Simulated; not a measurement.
F$_{2}$GeP$_{2}$ (SMILES FP=[P]#[Ge][F])

| atom | x (Å) | y (Å) | z (Å) |
| --- | --- | --- | --- |
| F | -3.2772 | -1.3510 | 2.6904 |
| F | 0.4170 | 1.8314 | -0.5080 |
| Ge | -3.1725 | 0.0346 | 1.6112 |
| P | -1.0487 | 1.4485 | 0.0900 |
| P | -0.7861 | -0.1794 | 1.2707 |

Geometry: r2SCAN-D4/def2-SVP.

Theory: isolated molecule in a Gaussian basis; Kohn-Sham density functional theory, functional PBE0.

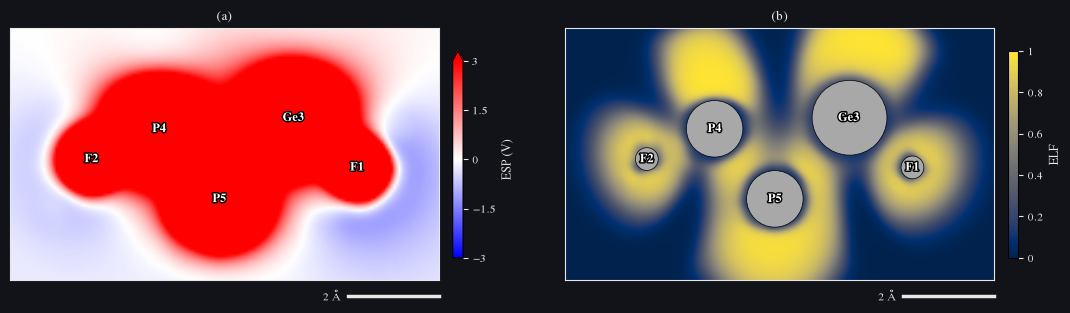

Figure 1. (a) molecular electrostatic potential; (b) electron localisation function on the molecular plane. Grey discs cover the atomic cores in the ELF map.

Describe what can be read from this map.

Answer. Atoms in the plane: F, Ge and P.
P–F (1.63 Å): the ELF peaks at about 0.80 between the atoms, as expected for a shared but strongly polarised pair.
Ge–F (1.76 Å): the ELF peaks at about 0.80 in the valence shell of F, 0.5 Å from its nucleus, and is about 0.25 at the midpoint.
P–P (2.03 Å): the ELF peaks at about 0.90 between the atoms (a covalent bond).
Ge–P (2.42 Å): the ELF peaks at about 0.90 in the valence shell of P, 1.0 Å from its nucleus, and is about 0.80 at the midpoint.
The ELF also peaks beside P5, F1, F2 and P4, away from the bonds: lone-pair regions.
In this plane, outside the dense part of the molecule, the potential is most negative (−1.1 V) near F1.

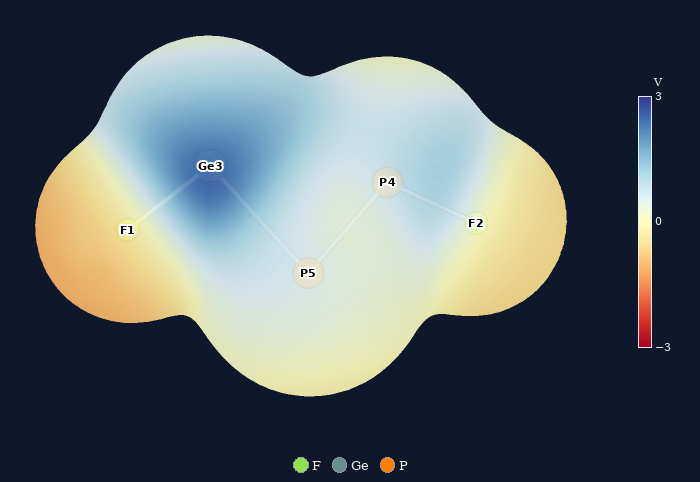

Figure 2. The molecular electrostatic potential painted on the density surface at 0.002 e/bohr³, seen across its widest extent; red is negative and blue positive.

Where is the surface potential most negative and most positive?

Answer. The most negative region (about −1.0 V) lies over F1, the most positive (about +2.5 V) over Ge3.

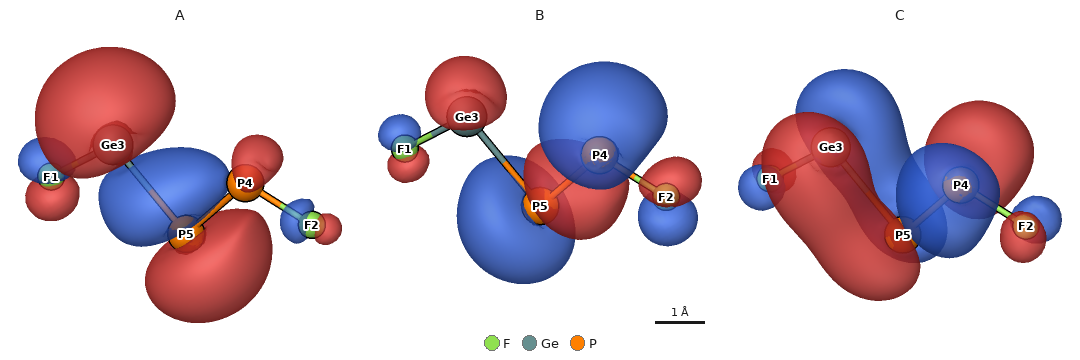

Figure 3. Three frontier orbitals at ±0.08 Å⁻³ᐟ² (red and blue are the two phases), in no order.

Which picture is the HOMO−1, the HOMO and the LUMO?

Answer. B is the HOMO−1 (−8.04 eV). Its weight (Hirshfeld) is mainly on P4 (about 50 %), P5 (about 35 %), F2 (about 10 %) and Ge3 (about 5 %); it is symmetric in the molecular plane (an in-plane orbital: σ, lone-pair or in-plane π type). A is the HOMO (−7.17 eV). By Hirshfeld shares it lies mainly on Ge3 (about 45 %), P5 (about 40 %) and P4 (about 10 %); it is symmetric in the molecular plane (an in-plane orbital: σ, lone-pair or in-plane π type). C is the LUMO (−3.41 eV). Its weight (Hirshfeld) is mainly on P4 (about 40 %), Ge3 (about 30 %) and P5 (about 20 %); it changes sign across the molecular plane (π type); π-bonding across Ge3–P5; π-antibonding (a node) across P4–P5.

What is the HOMO–LUMO gap?

Answer. 3.76 eV between the orbital energies.

Cost: the run behind this (5 atoms in its input) needed 35 s of wall time on one thread of AMD EPYC (Zen 3). Launch command: `dft run input.yaml --threads 1 --pin off --max-ram 2610MiB --events-out events.jsonl --progress --plain --runs-dir runs`. The host was shared, so the time is rough. The program was a development build.
